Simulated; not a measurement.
Below: the transmission against energy of linear Te chain.

Level of theory: DFT PBE, plane waves, PAW; transmission of a junction in a chain. Settings: stretch of the bond 1.8 Å, cutoff 420 eV, 1×1×4 k-mesh, smearing width 0.05 eV, PAW set soft 2. The program's warnings: xc potential rough in thin density. The program calls the step of the lead's Hamiltonian too large. The largest term of its error estimate for the conductance is 17 %. Spin-orbit coupling is left out.

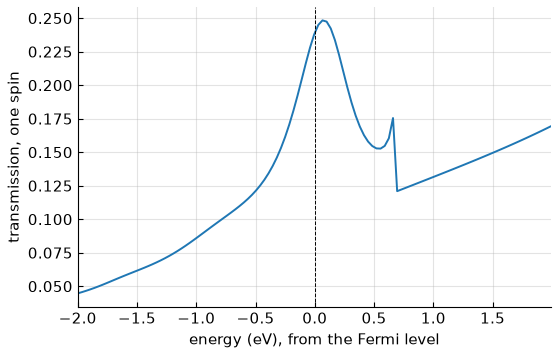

Transmission, one spin, plotted against energy.

Q: What are the main numbers here, and why do they look so?

The transmission at the Fermi level comes to 0.239. Each channel passes at most one electron wave, so a value between whole numbers means that at least one channel is partly reflected.

The transmission, one spin by energy, zero at the Fermi level:

| energy (eV) | transmission, one spin |
| --- | --- |
| -2.0000 | 0.0447 |
| -1.7550 | 0.0524 |
| -1.5100 | 0.0613 |
| -1.2650 | 0.0709 |
| -0.9850 | 0.0869 |
| -0.7400 | 0.103 |
| -0.4950 | 0.121 |
| -0.2500 | 0.161 |
| -0.0050 | 0.238 |
| 0.0650 | 0.248 |
| 0.2400 | 0.210 |
| 0.4850 | 0.155 |
| 0.6600 | 0.176 |
| 0.7650 | 0.123 |
| 1.0100 | 0.132 |
| 1.2550 | 0.140 |
| 1.5000 | 0.149 |
| 1.7450 | 0.159 |

The run (SCF, transmission and DOS, PBE, Te, 12 atoms, k-mesh 1×1×4, cutoff 420 eV) took 37 s on 4 threads of Arm Neoverse V2, shared host.

[Hosts, paths, dates, database ids (printed as entryN), source tags and the programs' standing remarks are cut or masked in the printed files.]
